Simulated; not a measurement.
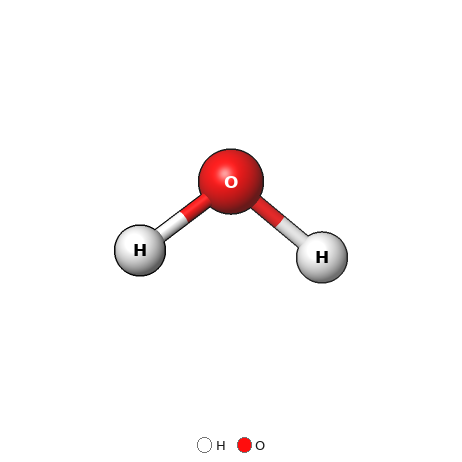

The picture shows a molecular structure as a ball-and-stick model. Every bond is drawn as one stick, whatever its order.

The computed structure is the end point of a PBE0-D4/def2-TZVP optimisation.

Q: What is the molecular formula?

A: H2O, 3 atoms: 2 hydrogen and 1 oxygen.

Q: How many bonds of each kind are drawn?

A: 2 O–H. Sticks follow a distance rule.

Q: What is the point group of this geometry?

A: C2v.

Time and hardware: the PBE0-D4/def2-TZVP relaxation behind this (3 atoms in its input) needed 1.1 s of wall time on 8 threads of Intel Xeon at 2.5 GHz. The host was shared, and the program was a development build.
